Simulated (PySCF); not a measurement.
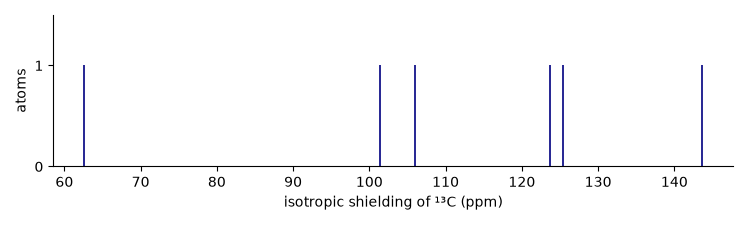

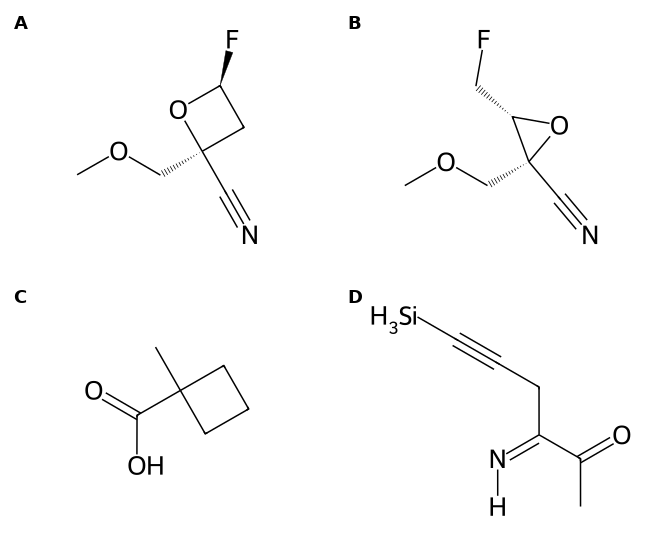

The sticks are computed shieldings of one of the molecules, for one fixed geometry (GFN2-xTB) with near-equal lines merged to their mean. Low shielding means a high chemical shift. Method: GIAO PBE0/pcSseg-1 NMR shielding, non-relativistic, gas phase (PySCF 2.14.0).

> Which molecule gives this pattern?

B, `COC[C@@]1(C#N)O[C@H]1CF`. Its 6 C atoms give lines at 62.6, 101.4, 106.0, 123.7, 125.4, 143.7 ppm.

The geometry is semi-empirical. Around Si such bond lengths and angles can be off by a tenth of an ångström or more and by several degrees, and values that hang on the shape move with them.

Timing: 4 timed runs behind this (PBE0/pcSseg-1 NMR shielding; inputs of 18 atoms) needed 29 to 36 s of wall time each, on one thread of Arm Neoverse V2. The hosts were shared, so the times are rough.
